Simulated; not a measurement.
# From PBE to G0W0: InTe (GaSe-type monolayer), part 2 of 2

How far does one-shot GW move the PBE gap of InTe (GaSe-type monolayer)?

PBE, then G0W0 on it, plane waves, PAW. Known limits of the many-body steps: finite bands, screening cutoff and k mesh; no spin-orbit coupling in G0W0; d shells not analysed; screening cutoff under 40 eV in some runs.

So far. Step 2 (Relaxing the structure): The program's warnings for this run: band table not solved further. Step 3 (Bands along the symmetry lines): Over mesh and path the gap is 1.325 eV, from k = (0.067, 0.067, 0.000) to k = Γ. The least direct gap found is 1.379 eV, at k = Γ. On the 6×6×1 mesh alone the same run gives 1.356 eV, so that mesh misses an edge of PBE: 1.356 − 1.325 = +0.031 eV.

In doubt: masses and optical values from hybrid runs of this build are listed as unsure (in some of the runs), which bears on the screening that GW takes from such a start.

## 4. One-shot GW

G0W0 replaces the xc potential by a self-energy built once from the orbitals of the start. Levels are corrected in the window of bands that the input names, at points of the mesh.

This step: G0W0 on PBE, plane waves, PAW; PAW set soft_1.

input.yaml

```yaml
crystal:
  lattice:
    - [4.387624837, 0.0, 0.0]
    - [-2.1938124185, 3.7997945711, 0.0]
    - [0.0, 0.0, 34.4]
  atoms:
    - { symbol: In, position: [0.3333333333, 0.6666666667, 0.541019175] }
    - { symbol: In, position: [0.3333333333, 0.6666666667, 0.458980825] }
    - { symbol: Te, position: [0.6666666667, 0.3333333333, 0.5811509053] }
    - { symbol: Te, position: [0.6666666667, 0.3333333333, 0.4188490947] }
  periodic: [true, true, false]
kpoints:
  mp_grid: { grid: [6, 6, 1] }
hamiltonian:
  xc: pbe
  pseudopotentials: { kind: paw, paw: { folder: soft_1 } }
scf:
  occupations: { method: fixed }
  convergence: { dr2_threshold: 1.0e-10 }
gw:
  n_empty_bands: 1502
  ecut_chi: 110.0
  qp_bands: [v2, c2]
  qp_kpoints: band_edges
  screening: { model: contour_deformation }
```

On the command line:

```
$ dft run input.yaml --threads 3 --pin off --max-ram 92160MiB --backend cuda --events-out ev --progress --plain --runs-dir out --devices 1 --max-vram 13GiB
```

Numbers of over 12 decimals in the logs are rounded to 6 here.

Log:

```text
GPUs: using 1 of 1 available (devices: 1).
[...]
GPU FFT provider: cuFFT
GPU libraries: cuBLAS 13.8.2, cuFFT 12.4.0, cuSOLVER 12.3.4
Crystal: 4 atoms, lattice volume = 573.519 Å³
Basis set: ecut = 420 eV, 11293 PW (Γ)
Bands: 35, of which v1, the nominal top of the filled ones, is band 29 counted from 1 (28 counted from 0)
Symmetry: 12 space group operations
[...]
k-points: 7 of 36 (time reversal used)
[...]
GPU buffer pool allocated for 216000 grid points (all kernels)
[...]
SCF iter  12: F=-25157.290211 eV  HF=-25157.290211 eV  |F-HF|=9.82e-11  |Δ(HF+E_count)|=  7.28e-11  Δρ=4.59e-8  dr2=1.09e-11  ethr=1.00e-12  ⟨swp⟩=23.1  Hψ=1453  notcnv=0
SCF 1 converged in 12 iterations: F = -25157.290211 eV  dr2 = 1.09e-11
[...]
the band table was solved once the SCF had ended and its energy, with any forces and stress, was formed, with the checks that follow a solve (1355 applications of the Hamiltonian). They found nothing against the state; the energy, forces and stress were not computed again (output.eigenvalues in the input reference)
[...]
G₀W₀ screening: q 1/7
[... further progress lines ...]
SCF converged after 12 iterations
Free energy (F): -25157.290211 eV
[...]
Internal energy: -25157.290211 eV  (E = F + TS)
E sigma→0 (E₀):  -25157.290211 eV
Fermi energy:    -5.433540 eV
[...]
--- Band table (eV; the first three rows and the last of 7) ---
  k-point 0: bands = [... 25 lower, -5.8436, -5.7345, -5.7345, -5.4569, -4.0775, -3.1982, -1.6681 (-1.6681°), -1.6681 (-1.6681°), ... 2 higher]
  k-point 1: bands = [... 25 lower, -6.7291, -6.1620, -6.0152, -5.4335, -3.2798, -2.7545, -1.7344, -1.3534 (-1.3534°), ... 2 higher]
  k-point 2: bands = [... 25 lower, -6.9599, -6.6648, -6.4718, -5.9039, -3.5349, -3.2812, -1.4542, -1.3724, ... 2 higher]
  k-point 6: bands = [... 25 lower, -7.9627, -7.0149, -6.7006, -6.5221, -3.1262, -3.0667, -1.5542, -0.9351, ... 2 higher]
  ° read free of the cell's end (the report's vacuum.weakly_bound_levels)
--- G₀W₀: contour deformation, 7 samples at zero and on the imaginary axis and 2 off it, 36 q-points, 1502 empty bands' worth ---
  eigenvalues of the whole cell's RPA ε∞ on this k-mesh (on a slab, of 1 + 4πα/V) = 1.2213, 3.2814, 3.2814; static W/v taken at q = 0 is 0.492017
  gw.qp_kpoints: band_edges: 7 of 7 stored k-points solved, in 1 pass; an edge of the gap read off the rows below is read off those points alone
    ik  band        ε_KS         Σx   Σc(E_QP)       V_xc       Z   E_QP_lin       E_QP  E_QP is
     0    28     -5.7345   -16.0323     1.0144   -14.3066  0.7286    -6.4639    -6.4458  root
     0    29     -5.4569   -13.9961     0.8131   -12.4408  0.7331    -6.2184    -6.1991  root
     0    30     -4.0775    -9.7469    -2.9826   -12.9852  0.7578    -3.8203    -3.8217  root
     0    31     -3.1982    -8.1379    -3.4771   -11.9053  0.7607    -2.9053    -2.9079  root
     1    28     -6.0152   -15.8199     1.1176   -13.9766  0.7252    -6.7612    -6.7409  root
     1    29     -5.4335   -14.3035     0.8282   -12.7270  0.7337    -6.2013    -6.1819  root
     1    30     -3.2798   -10.2823    -3.2517   -13.8503  0.7455    -2.9607    -2.9635  root
     1    31     -2.7545    -7.1726    -3.5063   -10.9307  0.7550    -2.5007    -2.5028  root
     2    28     -6.4718   -15.5982     1.3145   -13.5375  0.7181    -7.2422    -7.2180  root
     2    29     -5.9039   -14.3177     0.9490   -12.6131  0.7282    -6.6813    -6.6595  root
     2    30     -3.5349    -9.5615    -3.2346   -13.0909  0.7487    -3.2378    -3.2401  root
     2    31     -3.2812    -6.7908    -3.2237   -10.1819  0.7600    -3.1130    -3.1137  root
     3    28     -6.6657   -15.5276     1.3998   -13.3750  0.7148    -7.4445    -7.4185  root
     3    29     -6.4388   -13.9298     1.1575   -11.9970  0.7204    -7.2416    -7.2141  root
     3    30     -3.8913    -9.3862    -3.1015   -12.7556  0.7527    -3.6216    -3.6234  root
     3    31     -3.3155    -7.0206    -3.2193   -10.3991  0.7581    -3.1556    -3.1563  root
     4    28     -6.7095   -15.2227     1.3586   -13.1200  0.7138    -7.4806    -7.4536  root
     4    29     -5.6463   -14.5267     0.8988   -12.8760  0.7311    -6.4185    -6.3981  root
     4    30     -2.9782   -10.4888    -3.4386   -14.2806  0.7375    -2.6212    -2.6250  root
     4    31     -2.5407    -7.1324    -3.3778   -10.7038  0.7491    -2.3460    -2.3471  root
     5    28     -6.6640   -15.0476     1.6325   -12.6516  0.6963    -7.4559    -7.4276  root
     5    29     -6.2682   -14.2293     1.0955   -12.3638  0.7239    -7.0632    -7.0382  root
     5    30     -3.2849    -9.8637    -3.3181   -13.5017  0.7448    -2.9622    -2.9651  root
     5    31     -2.8128    -6.9343    -3.2602   -10.3447  0.7517    -2.6620    -2.6627  root
     6    28     -6.7006   -13.9420     1.1295   -12.0313  0.7255    -7.5076    -7.4818  root
     6    29     -6.5221   -15.1518     1.6048   -12.7840  0.7003    -7.3176    -7.2850  root
     6    30     -3.1262    -9.7591    -3.4315   -13.5296  0.7439    -2.7839    -2.7873  root
     6    31     -3.0667    -6.1339    -3.1695    -9.4206  0.7579    -2.9491    -2.9495  root
```

Elapsed: 91 s, on 1 × NVIDIA H100 80GB HBM3 (shared by 6 runs) with 3 threads of AMD EPYC 7R13 (Zen 3), shared host; peak memory 6.1 GiB; 2.1 min of CPU time.

Numbers from this step:

* bands summed: 1531
* plane waves in the screening matrix: 1523
* q-points in the mesh: 36
* G0W0 gap over the corrected points: 2.360 eV
* k of the valence top: 0, 0.1667, 0
* k of the conduction bottom: 0, 0, 0
* starting gap on the mesh: 1.356 eV
* Z at the valence top: 0.7337
* Z at the conduction bottom: 0.7578
* least direct G0W0 gap over the corrected points: 2.377 eV

Over all 7 irreducible mesh points the G0W0 gap is 2.360 eV, from k = (0.000, 0.167, 0.000) to k = Γ. The PBE gap of this run on the mesh is 1.356 eV. The two states that bound the G0W0 gap lie that far apart at the start, so the correction of the gap is 2.360 − 1.356 = +1.004 eV.

Labels follow the order of the start: v1 is the top filled band, c1 the lowest empty one; levels that stay degenerate share a row, the window can cut a multiplet, doubted levels are not marked in this list, bands outside the window were not corrected, and the list may be a part of the corrected levels. The levels before and after the correction (eV, zero at the valence-band top of each column):

```csv
,conduction bottom,valence top
Kohn-Sham,1.36,0.00
G0W0,2.36,0.00
```

```csv
,level,occupation,energy (eV)
Kohn-Sham,Γ v2,2,-0.301
Kohn-Sham,Γ v1,2,-0.023
Kohn-Sham,Γ c1,0,1.356
Kohn-Sham,Γ c2,0,2.235
Kohn-Sham,(0 0.167 0) v2,2,-0.582
Kohn-Sham,(0 0.167 0) v1,2,0.000
Kohn-Sham,(0 0.167 0) c1,0,2.154
Kohn-Sham,(0 0.167 0) c2,0,2.679
G0W0,Γ v2,2,-0.264
G0W0,Γ v1,2,-0.017
G0W0,Γ c1,0,2.360
G0W0,Γ c2,0,3.274
G0W0,(0 0.167 0) v2,2,-0.559
G0W0,(0 0.167 0) v1,2,0.000
G0W0,(0 0.167 0) c1,0,3.218
G0W0,(0 0.167 0) c2,0,3.679
```

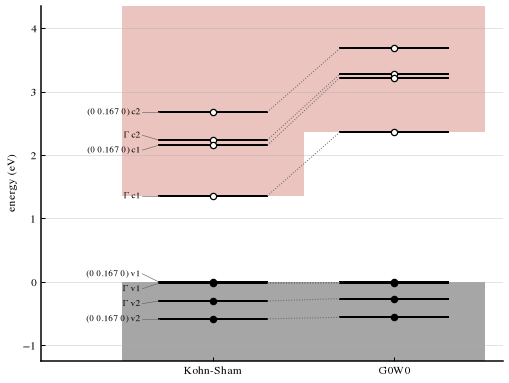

Levels before and after the correction. Shaded: valence and conduction bands. Filled marks are occupied levels, open marks empty ones.

The parts of the quasiparticle energy for the two states that bound the G0W0 gap, in eV on the run's own scale (QP = start + Σx + Σc − Vxc, with Σc at the quasiparticle energy):

| edge | k | band | start | Σx | Σc | Vxc | Z | QP |
| --- | --- | --- | --- | --- | --- | --- | --- | --- |
| valence top | (0.000, 0.167, 0.000) | 29 | −5.434 | −14.303 | 0.828 | −12.727 | 0.734 | −6.182 |
| conduction bottom | Γ | 30 | −4.077 | −9.747 | −2.983 | −12.985 | 0.758 | −3.822 |

## 5. Spin-orbit coupling in PBE

This run has two-component orbitals with spin-orbit coupling.

This step: DFT, PBE with spin-orbit coupling, plane waves, PAW; PAW set soft_1.

input.yaml

```yaml
crystal:
  lattice:
    - [4.387624837, 0.0, 0.0]
    - [-2.1938124185, 3.7997945711, 0.0]
    - [0.0, 0.0, 34.4]
  atoms:
    - { symbol: In, position: [0.3333333333, 0.6666666667, 0.541019175] }
    - { symbol: In, position: [0.3333333333, 0.6666666667, 0.458980825] }
    - { symbol: Te, position: [0.6666666667, 0.3333333333, 0.5811509053] }
    - { symbol: Te, position: [0.6666666667, 0.3333333333, 0.4188490947] }
  periodic: [true, true, false]
kpoints:
  mp_grid: { grid: [6, 6, 1] }
  band_path:
    path:
      - [0, 0, 0]
      - [0.5, 0, 0]
      - [0.3333333333333, 0.3333333333333, 0]
      - [0, 0, 0]
    npoints: 10
hamiltonian:
  xc: pbe
  pseudopotentials: { kind: paw_fr, paw: { folder: soft_1 } }
scf:
  occupations: { method: fixed }
  n_extra_bands: 10
magnetization:
  noncollinear: true
  spin_orbit: true
output:
  eigenvalues: true
  forces: true
  stress: true
```

Log:

```text
[...]
GPUs: using 1 of 1 available (devices: 1).
[...]
non-collinear run that drives no moment, with spin-orbit: no starting moment large enough to seed its density (crystal.atoms[].spin), no starting occupations that ask for one, no magnetisation constraint and no magnetic field, so the semilocal B_xc is pinned to zero
[...]
GPU FFT provider: cuFFT
GPU libraries: cuBLAS 13.8.2, cuFFT 12.4.0, cuSOLVER 12.3.4
Crystal: 4 atoms, lattice volume = 573.519 Å³
Basis set: ecut = 420 eV, 11293 PW (Γ), exchange–correlation on 60×60×480 points (8 copies of the dense FFT grid, shifted against one another)
Bands: 68, of which v1, the nominal top of the filled ones, is band 58 counted from 1 (57 counted from 0)
Symmetry: 12 space group operations + 12 with time reversal
[...]
k-points: 7 of 36 (time reversal used)
Projection manifold: j_resolved (fully-relativistic pseudo-atomic orbitals)
[...]
GPU buffer pool allocated for 216000 grid points (all kernels)
[...]
SCF iter   1: F=—  HF=-25166.728633 eV  |F-HF|=—  |Δ(HF+E_count)|=         —  Δρ=1.02e-2  dr2=9.19e-1  dr2_m=0.00e0 (ungated)  ethr=1.59e-3  |M|=0.00e0 ∫|m|=0.00e0 μB  |m|>n=0.0e0 m-floor=0.0e0 τ_xc=0.0e0  β_m=0.30  ⟨swp⟩=1.3  Hψ=2735  notcnv=0  defer=42
[...]
spin=Noncollinear: Resta preconditioning applied to the charge; magnetization (m_x, m_y, m_z) channels mix plain (no charge-response kernel on spin).
SCF iter   2: F=—  HF=-25166.579781 eV  |F-HF|=—  |Δ(HF+E_count)|=   1.49e-1  Δρ=6.94e-3  dr2=2.96e-1  dr2_m=0.00e0 (ungated)  ethr=1.58e-3  |M|=0.00e0 ∫|m|=0.00e0 μB  |m|>n=0.0e0 m-floor=0.0e0 τ_xc=0.0e0  β_m=0.46  ⟨swp⟩=2.6  Hψ=692  notcnv=0  defer=42
[...]
SCF iter   9: F=-25166.559785 eV  HF=-25166.559785 eV  |F-HF|=1.49e-9  |Δ(HF+E_count)|=   1.01e-7  Δρ=1.27e-6  dr2=9.64e-9  dr2_m=0.00e0 (ungated)  ethr=1.72e-10  |M|=0.00e0 ∫|m|=0.00e0 μB  |m|>n=0.0e0 m-floor=0.0e0 τ_xc=0.0e0  ⟨swp⟩=25.3  Hψ=3585  notcnv=0
SCF 1 converged in 9 iterations: F = -25166.559785 eV  dr2 = 9.64e-9
[...]
SCF converged after 9 iterations
Magnetization: |M| = 0.0000 μB,  M = (+0.0000, +0.0000, +0.0000) μB
Absolute magnetization: 0.0000 μB (∫|m|)
  site 0: m = (+0.0000, +0.0000, +0.0000) μB, |m| = 0.0000 μB  (R = 1.16 Å)
  site 1: m = (+0.0000, +0.0000, +0.0000) μB, |m| = 0.0000 μB  (R = 1.16 Å)
  site 2: m = (+0.0000, +0.0000, +0.0000) μB, |m| = 0.0000 μB  (R = 1.19 Å)
  site 3: m = (+0.0000, +0.0000, +0.0000) μB, |m| = 0.0000 μB  (R = 1.19 Å)
Free energy (F): -25166.559785 eV
[...]
Internal energy: -25166.559785 eV  (E = F + TS)
E sigma→0 (E₀):  -25166.559785 eV
Fermi energy:    -5.277368 eV
[...]
--- Forces (eV/Å), atoms counted from 1 ---
  atom   1  In     0.00000000    -0.00000000    -0.00433729
  atom   2  In     0.00000000    -0.00000000     0.00433729
  atom   3  Te     0.00000000     0.00000000     0.00680996
  atom   4  Te     0.00000000     0.00000000    -0.00680996
  max |Σ_I F_I| component: 7.86e-17 eV/Å
--- 2D stress c σ (N/m, compression-positive) ---
        0.040028       0.000000       0.000000
        0.000000       0.040028       0.000000
        0.000000       0.000000       0.000000
  P = ½ c Tr σ = 0.0400 N/m
--- Band table (eV; the first three rows and the last of 7) ---
  k-point 0: bands = [... 54 lower, -5.4360, -5.4360, -5.2774, -5.2774, -4.0498, -4.0498, -3.1972, -3.1972, ... 6 higher]
  k-point 1: bands = [... 54 lower, -6.0006, -6.0006, -5.3429, -5.3429, -3.2627, -3.2627, -2.7549, -2.7549, ... 6 higher]
  k-point 2: bands = [... 54 lower, -6.4957, -6.4957, -5.8285, -5.8285, -3.5280, -3.5280, -3.2661, -3.2661, ... 6 higher]
  k-point 6: bands = [... 54 lower, -6.8973, -6.5861, -6.4777, -6.4708, -3.2757, -3.0782, -3.0335, -2.9725, ... 6 higher]
  ° read free of the cell's end (the report's vacuum.weakly_bound_levels)
```

Elapsed: 15 s, on 1 × NVIDIA H100 80GB HBM3 (shared by 6 runs) with 3 threads; peak memory 1.9 GiB; 16 s of CPU time.

This step gave:

```yaml
filled_bands: 58
gap: 1.222 eV
valence_top_at: k = (0.033, 0.033, 0.000)
conduction_bottom_at: Γ
least_direct_gap: 1.228 eV
cell_height: 34.4 Å
thickness_between_outer_atoms: 5.583 Å
ionisation_potential_top_face: 5.271 eV
electron_affinity_top_face: 4.050 eV
```

Over mesh and path the gap is 1.222 eV, from k = (0.033, 0.033, 0.000) to k = Γ. The least direct gap found is 1.228 eV, at k = Γ. On the 6×6×1 mesh alone the same run gives 1.228 eV, so that mesh misses an edge of PBE+SOC: 1.228 − 1.222 = +0.006 eV. PBE+SOC against PBE: 1.222 − 1.325 = −0.103 eV. Mesh, set of files and cutoff are the same, but the valence top lies at another k point, so this need not be the shift of one pair of states.

## 6. The runs together

Each gap is the least one over the points named; times are wall times on shared hosts, not benchmarks. A G0W0 time includes the run's own self-consistent start. Rows marked * are further runs, not shown as steps, whose inputs differ from the G0W0 step on the same start in the columns given; solver thresholds can differ too.

```
    level   mesh       files, cutoff  bands summed, screening                            points  gap (eV)            valence top  conduction bottom  least direct gap (eV)     time
      PBE  6×6×1  soft_1 PAW, 420 eV                        -                     mesh and path     1.325  (0.067, 0.067, 0.000)                  Γ                  1.379     13 s
  PBE+SOC  6×6×1  soft_1 PAW, 420 eV                        -                     mesh and path     1.222  (0.033, 0.033, 0.000)                  Γ                  1.228     15 s
G0W0@PBE*  6×6×1  soft_1 PAW, 420 eV               275, 33 eV     all 7 irreducible mesh points     2.387  (0.000, 0.167, 0.000)                  Γ                  2.428     23 s
G0W0@PBE*  6×6×1  soft_1 PAW, 420 eV               727, 66 eV     all 7 irreducible mesh points     2.381  (0.000, 0.167, 0.000)                  Γ                  2.403     50 s
 G0W0@PBE  6×6×1  soft_1 PAW, 420 eV             1531, 110 eV     all 7 irreducible mesh points     2.360  (0.000, 0.167, 0.000)                  Γ                  2.377     91 s
G0W0@PBE*  6×6×1  soft_1 PAW, 420 eV             2789, 165 eV     all 7 irreducible mesh points     2.319  (0.000, 0.167, 0.000)                  Γ                  2.335  6.3 min
G0W0@PBE*  9×9×1  soft_1 PAW, 420 eV               727, 66 eV  10 of 12 irreducible mesh points     2.413  (0.000, 0.111, 0.000)                  Γ                  2.467  2.9 min
G0W0@PBE*  3×3×1  soft_1 PAW, 420 eV               727, 66 eV    2 of 3 irreducible mesh points     1.869                      Γ                  Γ                  1.869     23 s
```

## 7. What came out

| Property | Result |
| --- | --- |
| PBE gap over mesh and path | 1.325 eV, from k = (0.067, 0.067, 0.000) to k = Γ |
| G0W0@PBE gap over all 7 irreducible mesh points | 2.360 eV, from k = (0.000, 0.167, 0.000) to k = Γ |
| PBE+SOC gap over mesh and path | 1.222 eV |
| GW settings | 6×6×1 mesh, 1502 empty bands, screening to 110 eV, PAW set soft_1 files |
| known limits | finite bands, screening cutoff and k mesh; no spin-orbit coupling in G0W0; d shells not analysed; screening cutoff under 40 eV in some runs |

In words: Over all 7 irreducible mesh points the G0W0 gap is 2.360 eV, from k = (0.000, 0.167, 0.000) to k = Γ. The PBE gap of this run on the mesh is 1.356 eV. The two states that bound the G0W0 gap lie that far apart at the start, so the correction of the gap is 2.360 − 1.356 = +1.004 eV. The valence state moves by −6.182 − (−5.434) = −0.748 eV and the conduction state by −3.822 − (−4.077) = +0.255 eV, on the run's own scale; with 275 bands the edge states move by −0.263 and +0.767 eV, so the split between the edges depends on the bands and cutoff. Over mesh and path, PBE puts the valence top at k = (0.067, 0.067, 0.000), where no G0W0 correction was computed. The G0W0 gap over the whole zone is therefore not known from this run; at its settings it can only be equal to or under the 2.360 eV found, and no correction is carried over from another point. For the start itself the gap is 1.325 eV over mesh and path and 1.356 eV on the mesh of the G0W0 run. From 275 bands and 33 eV to 2789 bands and 165 eV the gap moves by 2.319 − 2.387 = −0.068 eV (rung by rung 2.387, 2.381, 2.360, 2.319 eV); bands and screening cutoff rise together, so their parts are not told apart. A line in one over the bands through the two highest rungs gives 2.319 + (2.319 − 2.360) × 1531 / (2789 − 1531) = 2.269 eV, and through the pair below 2.360 + (2.360 − 2.381) × 727 / (1531 − 727) = 2.341 eV. The two differ by 0.072 eV, not under the 0.030 eV asked, so the law does not hold well over these rungs and the limit is not known. With the 9×9×1 mesh in place of the 6×6×1 mesh and all else as in the G0W0@PBE row with 727 bands, the gap differs by 2.413 − 2.381 = +0.032 eV, and that of the start by 1.327 − 1.356 = −0.029 eV; an edge lies at another k point, so this need not be the shift of one pair of states. With the 3×3×1 mesh in place of the 6×6×1 mesh and all else as in the G0W0@PBE row with 727 bands, the gap differs by 1.869 − 2.381 = −0.512 eV, and that of the start by 1.378 − 1.356 = +0.022 eV; an edge lies at another k point, so this need not be the shift of one pair of states. G0W0 on other starts in this series, not shown as steps and not all at these settings: 2.823 eV on HSE06 (6×6×1, soft_1 PAW, 727 bands, 66 eV). PBE+SOC against PBE: 1.222 − 1.325 = −0.103 eV. Mesh, set of files and cutoff are the same, but the valence top lies at another k point, so this need not be the shift of one pair of states. What spin-orbit coupling does to the G0W0 levels was not computed, so no sum with the G0W0 gap is formed. For the further run with 2789 bands on the 6×6×1 mesh, the program warns: eigensolver not converged; subspace factor gpu capped. The G0W0 runs are scalar-relativistic. One-shot GW is known to converge slowly in bands for compounds with shallow d shells. The cell holds In; the filling of the d shell and its place against the gap were not analysed here. G0W0 is shown with one set of atomic data (soft_1 PAW), so the error from the files is not known here. A screening cutoff under 40 eV is crude: G0W0@PBE with 275 bands at 33 eV.

[Paths, hosts, dates, memory and timing lines, banners, echoed tables and standing remarks are left out of the program output.]

[Logs are printed without paths, hosts, clocks, repeated set-up lines and the standing remarks that a program may print on its own settings, such as how far it seeks lower states.]

[Runs of the session that timed out or met a known fault of the program may be left out.]

[Cells called generated may have been cut or substituted from an entry of the Crystallography Open Database or the Materials Project.]

[Hosts, paths, dates, database ids (printed as entryN), source tags and the programs' standing remarks are cut or masked in the printed files.]
